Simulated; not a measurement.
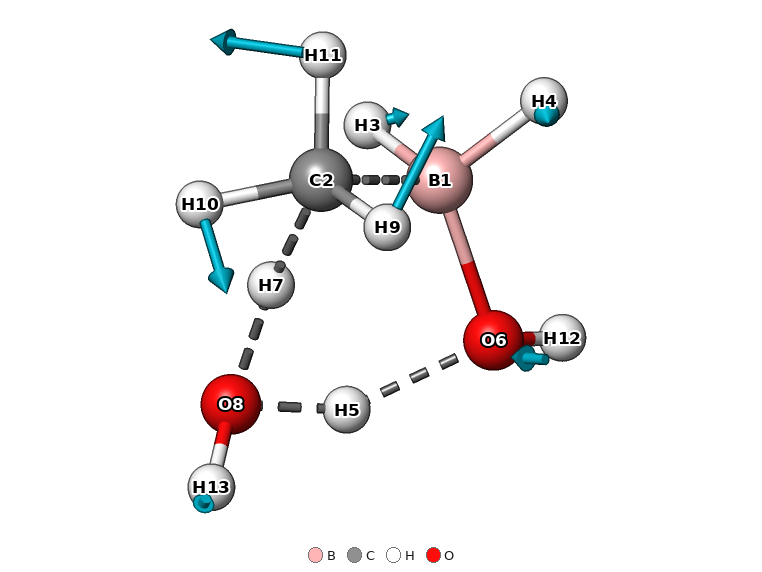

The arrows show one normal mode. Broken sticks mark bonds that form or break. Harmonic vibrations computed with RKS PBE0-D4/def2-TZVP at a stationary point of the same level. It is a saddle point of order 1.

> At what wavenumber does it lie?

268 cm⁻¹; it is mode 3 of 33 counted from the lowest.

The PBE0-D4/def2-TZVP vibrational analysis behind this (13 atoms in its input) took 74 s (wall time) on 4 threads (processor not recorded). The program was a development build.
